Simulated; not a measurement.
**Run report: SiF4 (charge −1), single-point calculation**

SiF4, charge −1, multiplicity 2, computed with MP2/def2-SVP, UHF.

The geometry was optimised with wB97X-V/def2-SVP.

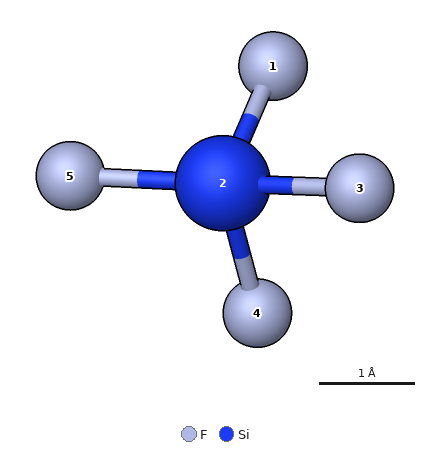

Fig. 1: The structure (ball-and-stick view, seen at a tilt; atoms are numbered from 1 in the order of the input). Bond lengths as drawn: F–Si 1.66 to 1.70 Å.

## The input
```yaml
crystal:
  periodic: [false, false, false]
  atoms:
    - {symbol: F, position_ang: [0.188157, -0.590111, 1.342435]}
    - {symbol: Si, position_ang: [0.062691, 0.330270, -0.039304]}
    - {symbol: F, position_ang: [-1.512653, 0.865783, 0.318685]}
    - {symbol: F, position_ang: [-0.446314, -0.769931, -1.180581]}
    - {symbol: F, position_ang: [1.708119, 0.163989, -0.441235]}
basis:
  gaussian:
    orbitals: def2-SVP
total_charge: -1
magnetization:
  spin_polarized: true
  initial_magnetization: 1
correlation:
  method: mp2
  frozen_orbitals: {F: 1, Si: 5}
```

Hardware: 1 thread of Arm Neoverse V2, 128 GiB of memory available, shared host.

Command:
```bash
dft run in.yaml --threads 1 --pin off --max-ram 3480MiB --events-out events.jsonl --progress --plain --runs-dir runs
```

## The program's output
```
Functional definition: HF
  name "HF"
  exchange = exact_x
  correlation = 0
686 factors; integrals over basis functions are off by at most 4.8e-4 eV
mean field evaluation 1: about -18678.5572 eV, gradient 1.9e1 eV
mean field evaluation 2: about -18678.5820 eV, gradient 1.9e1 eV
mean field evaluation 4: about -18680.3134 eV, gradient 2.1e0 eV
mean field evaluation 8: about -18680.3554 eV, gradient 2.5e-1 eV
mean field evaluation 16: about -18680.3564 eV, gradient 2.2e-6 eV
mean field -18680.35637603 eV, -686.4904348186 hartree, gradient 2.2e-6 eV, S^2 0.753126; 0 other end points of the search recorded, 0 dependent functions left out
9 core orbitals not correlated: weight in the atoms' cores, before any rotation towards them, 1.000 or more for the frozen orbitals, at most 0.000 for the correlated occupied ones
reference -18680.35637603 eV, -686.4904348186 hartree; 17, 16 occupied and 48, 49 virtual orbitals, 686 factors
second order -22.54549686 eV of doubles, -0.00000000 eV of singles
Total energy: -18702.90187289 eV, -687.3189665463 hartree
```

## Summary

```json
{"quantity": "outcome", "value": "converged"}
{"quantity": "total energy", "value": "−687.318967 hartree"}
{"quantity": "SCF energy", "value": "−686.490435 hartree"}
{"quantity": "MP2 energy", "value": "−687.318967 hartree"}
{"quantity": "correlation energy", "value": "−0.828532 hartree"}
{"quantity": "basis functions", "value": "74"}
{"quantity": "⟨S²⟩", "value": "0.753"}
{"quantity": "SCF solution under orbital rotations", "value": "stable"}
{"quantity": "wall time", "value": "1.1 s"}
{"quantity": "peak memory", "value": "0.14 GiB"}
```
